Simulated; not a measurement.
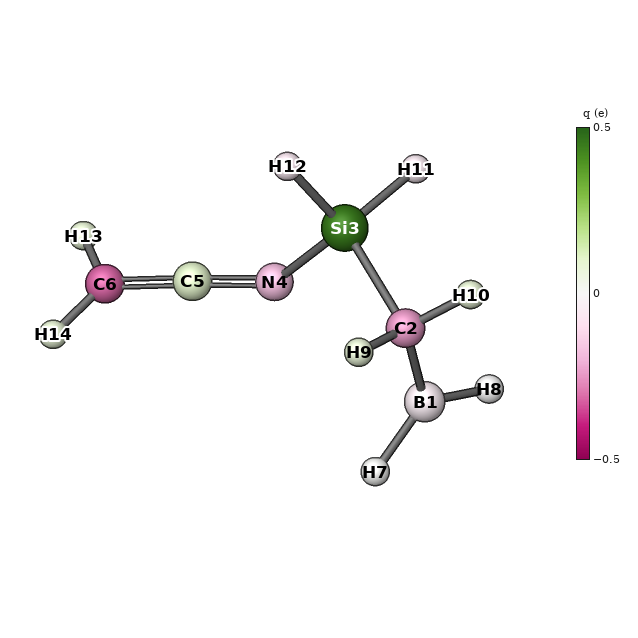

Atoms are coloured by their Mulliken charges. Computed geometry: PBE-D4/def2-SVP optimisation. No frequency run is at hand to confirm it as a minimum. Level of theory: RKS PBE-D4/def2-SVP.

Which atom carries the highest charge (most positive or least negative)?

Answer. Si3 (0.45 e).

And the lowest?

Answer. C6 (−0.31 e).

List the Mulliken charges.

```json
{"atom": "B1", "value (e)": "−0.04"}
{"atom": "C2", "value (e)": "−0.24"}
{"atom": "Si3", "value (e)": "0.45"}
{"atom": "N4", "value (e)": "−0.18"}
{"atom": "C5", "value (e)": "0.10"}
{"atom": "C6", "value (e)": "−0.31"}
{"atom": "H7", "value (e)": "0.01"}
{"atom": "H8", "value (e)": "0.00"}
{"atom": "H9", "value (e)": "0.08"}
{"atom": "H10", "value (e)": "0.08"}
{"atom": "H11", "value (e)": "−0.05"}
{"atom": "H12", "value (e)": "−0.06"}
{"atom": "H13", "value (e)": "0.08"}
{"atom": "H14", "value (e)": "0.08"}
```

Mulliken values depend strongly on the basis set and can even reverse the polarity of a bond.

Cost: the run behind this (14 atoms in its input) needed 57 s of wall time on 4 threads of Arm Neoverse V1. The command was `dft run in.yaml --threads 4 --pin off --events-out ev --progress --plain --max-ram 10444MiB`. The host was shared, so the time is rough. The program was a development build.
